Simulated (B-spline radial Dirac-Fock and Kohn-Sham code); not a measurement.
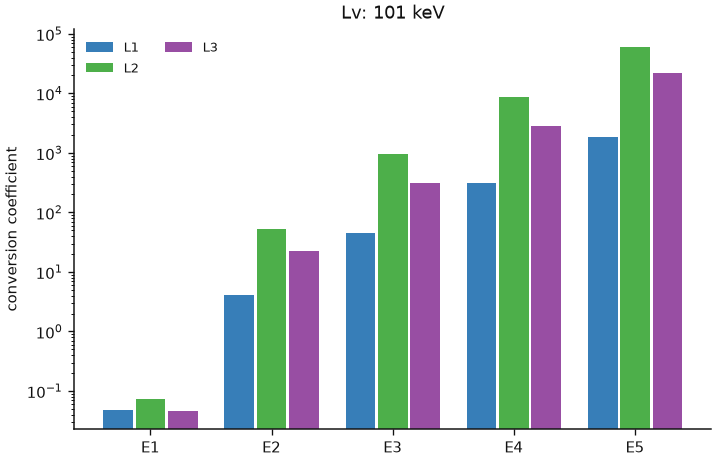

Figure. Internal conversion coefficients by shell for electric multipoles at a transition energy of 101 keV (K and L shells). System: livermorium (Z = 116). Level of theory: a Dirac–Hartree–Slater potential of the neutral atom, no hole, surface-current nucleus; calculated with a B-spline radial code.

The shells shown sum to 0.167 (E1), 79.9 (E2), 1320 (E3), 11800 (E4), 84700 (E5). The largest bar is L2 for E1, L2 for E2, L2 for E3, L2 for E4, L2 for E5. The K shell is closed at this energy.
